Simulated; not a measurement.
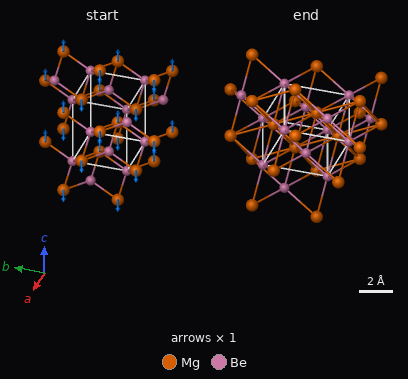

The structure of a crystal of MgBe (built on the litharge_129 type) (coarse preliminary run) before (left) and after (right) a relaxation, at one scale. The blue arrows give the displacements (the part carried along by the change of the cell is left out), at their true length.

A ball-and-stick model of the cell of the calculation, seen from a free direction.

Case: litharge type (P4/nmm, No. 129).

These are results of DFT PBE, scalar-relativistic, plane waves, PAW, not measurements. Settings: plane-wave cutoff 420 eV; k-point mesh 6 × 6 × 4; occupations gaussian; smearing width 0.1 eV; no spin polarisation; cell and atoms relaxed; force threshold 0.04 eV/Å; at most 70 steps.

Summarise the run.

The largest moves relative to the cell, 0.89 Å, are those of Mg atoms. Be stays in place. The drawn cell changes as follows: a = b 3.511 → 4.172 Å (+18.8 %), c 4.436 → 3.358 Å (−24.3 %); the volume changes by +6.9 %. Among the contacts that change: Be–Mg 3.820 → 2.675 Å, Be–Mg 2.042 → 2.680 Å, Mg–Mg 3.418 → 2.950 Å. New near contacts form: Be–Mg (3.82 → 2.68 Å). Bond angles that change, for instance: Be–Mg–Be 118.6° → 102.2°, Mg–Be–Mg 118.6° → 102.2°, Mg–Be–Mg 105.1° → 113.2°. The space group, which depends on the tolerance, stays P4/nmm (No. 129). The energy falls by 5.956 eV per cell of the calculation in 10 accepted moves (12 points after the start). Largest force component: 6.1 eV/Å at the start, 0.015 eV/Å at the end. The pressure goes from 39.63 to 0.16 GPa. The SCF was repeated twice at an unchanged geometry on a basis and grid sized afresh for the cell, which shifted the energy by 12.7 meV per cell of the calculation at most. The run took 21 s on 1 thread of Arm Neoverse V1, on a shared host, peak memory 0.31 GiB.
